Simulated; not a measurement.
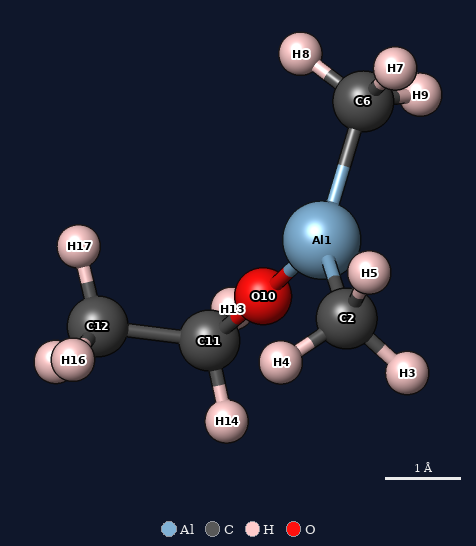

Figure 1. The input geometry of the first run (ball-and-stick view, seen at a tilt; atoms are numbered from 1 in the order of the input). Sticks mark near contacts.

**What a change does: single-point calculation on C$_{4}$H$_{11}$AlO**

System: C$_{4}$H$_{11}$AlO (AlMe2(OEt)).
Method of the first run: RKS r2SCAN-D4/def2-TZVP.

The geometry comes from this level: r2SCAN-D4/def2-SVP. Text and figures count atoms from 1; the logs count them from 0 in places.

**Input file, the first run**
```yaml
crystal:
  periodic: [false, false, false]
  atoms:
    - {symbol: Al, position_ang: [0.543831, 0.934420, 0.250714]}
    - {symbol: C, position_ang: [2.425271, 0.732021, 0.736783]}
    - {symbol: H, position_ang: [3.074620, 0.885174, -0.144341]}
    - {symbol: H, position_ang: [2.648272, -0.283777, 1.105777]}
    - {symbol: H, position_ang: [2.754332, 1.450693, 1.505571]}
    - {symbol: C, position_ang: [-0.540294, 2.493578, 0.709977]}
    - {symbol: H, position_ang: [-0.020094, 3.207040, 1.370178]}
    - {symbol: H, position_ang: [-1.479728, 2.199677, 1.210011]}
    - {symbol: H, position_ang: [-0.841287, 3.047553, -0.197201]}
    - {symbol: O, position_ang: [-0.180591, -0.294294, -0.649694]}
    - {symbol: C, position_ang: [-0.795428, -1.342581, -1.315424]}
    - {symbol: C, position_ang: [-1.368671, -2.363016, -0.345263]}
    - {symbol: H, position_ang: [-1.607431, -0.955401, -1.964361]}
    - {symbol: H, position_ang: [-0.068675, -1.842380, -1.987952]}
    - {symbol: H, position_ang: [-1.855144, -3.191147, -0.885426]}
    - {symbol: H, position_ang: [-0.571665, -2.784689, 0.288104]}
    - {symbol: H, position_ang: [-2.117307, -1.892870, 0.312547]}
basis:
  gaussian: {orbitals: def2-TZVP, initial_orbitals: start.molden}
hamiltonian: {xc: r2scan, dispersion: d4}
scf: {omitted_lower_state_checks: [starts]}
output: {orbitals: {seedname: orbitals}}
```

Launched with:
```bash
dft run in.yaml --threads 4 --pin off --events-out ev --progress --plain --max-ram 4787MiB
```

Hardware: 4 threads of Arm Neoverse V2, 23 GiB of memory available, shared host.

**Output (the first run)**
```
Functional definition: r2SCAN
  parameter k0 = 0.174
  parameter k1 = 0.065
  parameter a1 = 4.9479
  exchange = r2scan_x(k0 = k0, k1 = k1, a1 = a1)
  correlation = r2scan_c
these checks for a lower state are left out or cut short: starts
1614 factors; their error is unknown
mean field evaluation 1: about -12971.4732 eV, gradient 6.2e0 eV
mean field evaluation 2: about -12971.5178 eV, gradient 5.1e-2 eV
mean field evaluation 4: about -12971.4804 eV, gradient 3.9e-4 eV
mean field -12971.48035273 eV, -476.6931105778 hartree, gradient 1.2e-5 eV, S^2 0.000000; 0 other end points of the search recorded, 0 dependent functions left out
reference -12971.48036897 eV, -476.6931111744 hartree; 28, 28 occupied and 230, 230 virtual orbitals, 1614 factors
Total energy: -12971.56167877 eV, -476.6960992545 hartree
Checks for a lower state left out: starts
```

The input of the second run differs as follows (lines with − go, lines with + come):
```diff
+magnetization: {spin_polarized: true, initial_magnetization: 2}
```

What does this change do to the results?

With the same method and basis, the second run lies 117.0 kcal/mol higher. The HOMO goes from −6.05 to −1.37 eV. The LUMO goes from −0.37 to −6.18 eV. Where the LUMO lies below the HOMO, the two belong to different spins, or the levels aren't filled from the bottom. On the same kind of shared host the second run took about 2.3 times as long.

**Output (the second run)**
```
Functional definition: r2SCAN
  parameter k0 = 0.174
  parameter k1 = 0.065
  parameter a1 = 4.9479
  exchange = r2scan_x(k0 = k0, k1 = k1, a1 = a1)
  correlation = r2scan_c
these checks for a lower state are left out or cut short: starts
1614 factors; their error is unknown
mean field evaluation 1: about -12966.3876 eV, gradient 4.5e0 eV
mean field evaluation 2: about -12966.4474 eV, gradient 7.8e-2 eV
mean field evaluation 4: about -12966.4075 eV, gradient 2.1e-3 eV
mean field evaluation 8: about -12966.4075 eV, gradient 1.9e-5 eV
mean field -12966.40747846 eV, -476.5066858868 hartree, gradient 1.9e-5 eV, S^2 2.006118; 0 other end points of the search recorded, 0 dependent functions left out
reference -12966.40749933 eV, -476.5066866537 hartree; 29, 27 occupied and 229, 231 virtual orbitals, 1614 factors
Total energy: -12966.48880913 eV, -476.5096747338 hartree
Checks for a lower state left out: starts
```

**The two runs side by side**

```tsv
quantity	the first run	the second run
outcome	converged	converged
total energy (hartree)	−476.696099	−476.509675
HOMO (eV)	−6.05	−1.37
LUMO (eV)	−0.37	−6.18
basis functions	258	258
⟨S²⟩	–	2.006
wall time (shared host)	5.5 s	13 s
```
